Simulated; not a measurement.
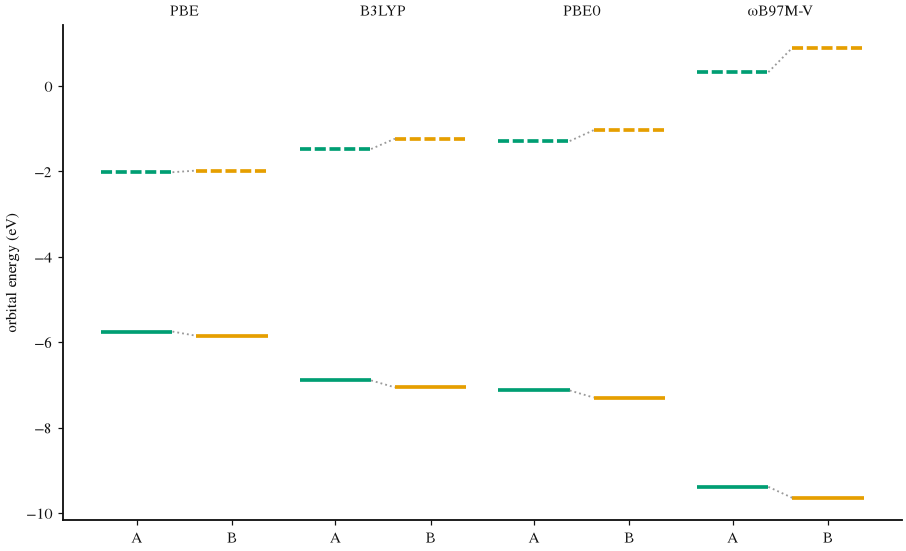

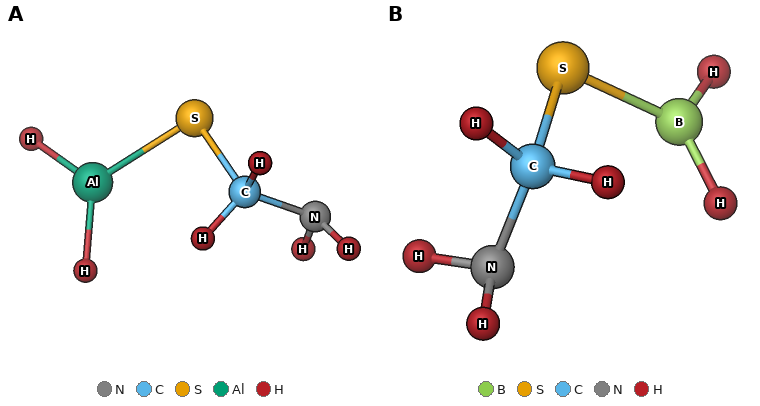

One change: A, CH₆AlNS (SMILES NC[S][AlH2]), becomes B, CH₆BNS (SMILES BSCN). AlH₂ on S is replaced by BH₂. HOMO (solid) and LUMO (dashed) computed in def2-TZVPP at PBE0-D4/def2-TZVP geometries, both minima by their frequencies, gas phase. Empty levels above zero depend strongly on the basis.

What does the change do to HOMO and LUMO?

PBE: the HOMO falls by 0.10 eV, the LUMO rises by 0.04 eV, and the separation goes from 3.73 to 3.87 eV. B3LYP: the HOMO falls by 0.16 eV, the LUMO rises by 0.24 eV, and the separation goes from 5.42 to 5.82 eV. PBE0: the HOMO falls by 0.17 eV, the LUMO rises by 0.25 eV, and the separation goes from 5.84 to 6.26 eV. ωB97M-V: the HOMO falls by 0.26 eV, the LUMO rises by 0.57 eV, and the separation goes from 9.71 to 10.53 eV.

Do the functionals agree on the effect?

They agree on the direction for both levels; the HOMO shift lies between −0.26 and −0.10 eV and the LUMO shift between 0.04 and 0.57 eV, while the separations themselves differ by up to 6.7 eV between functionals.

Known limits of this run: one conformer of each flexible molecule.
